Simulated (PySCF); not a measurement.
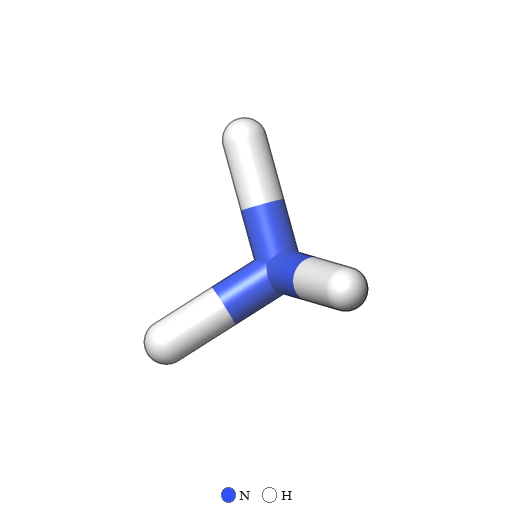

Computed geometry: PBE0-D4/def2-TZVP optimisation. No frequency run is at hand to confirm it as a minimum. Method: CCSD(T)/CBS estimate, frozen core: MP2 correlation extrapolated from def2-TZVPP and def2-QZVPP, CCSD(T) minus MP2 from the smaller set (PySCF 2.14.0).

What is the T1 diagnostic?

Answer. 0.006.
